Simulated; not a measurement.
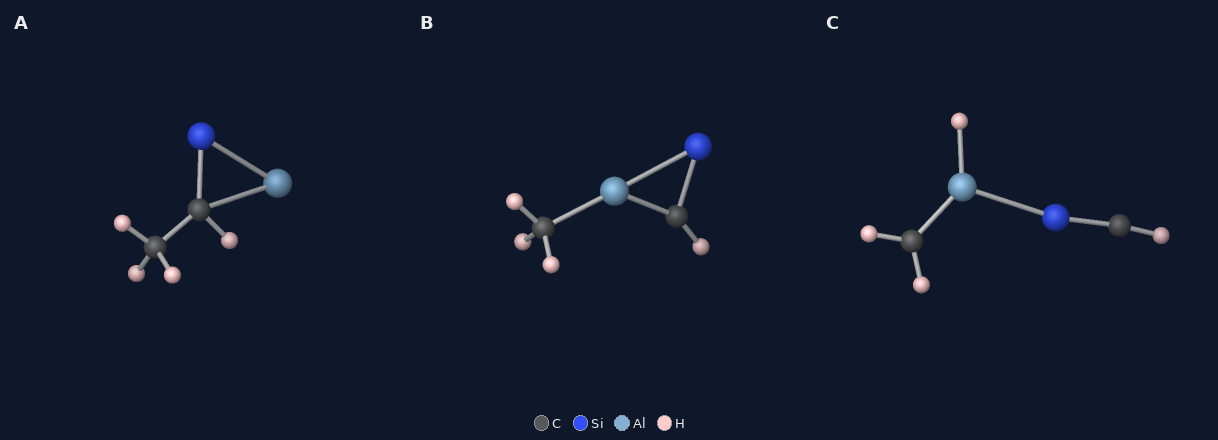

3 stationary structures of one formula. The species has charge −1 and is a spin singlet. Geometries: PBE0-D4/def2-TZVPD. Electronic energies: ωB97M-V/def2-TZVPPD, without zero-point energy. No frequency run is at hand to confirm each as a minimum. Each is one conformer, not always the lowest.

Which structure is the most stable?

B is lowest (Cs); A lies 8.3 kcal/mol above it (Cs), C lies 43.7 kcal/mol above it (Cs).

Time and hardware: 3 timed runs behind this (wB97M-V/def2-TZVPPD; inputs of 8 atoms) took 14 to 15 s of wall time each, on 2 threads of Arm Neoverse V1 or Arm Neoverse V2. The hosts were shared, and the program was a development build.
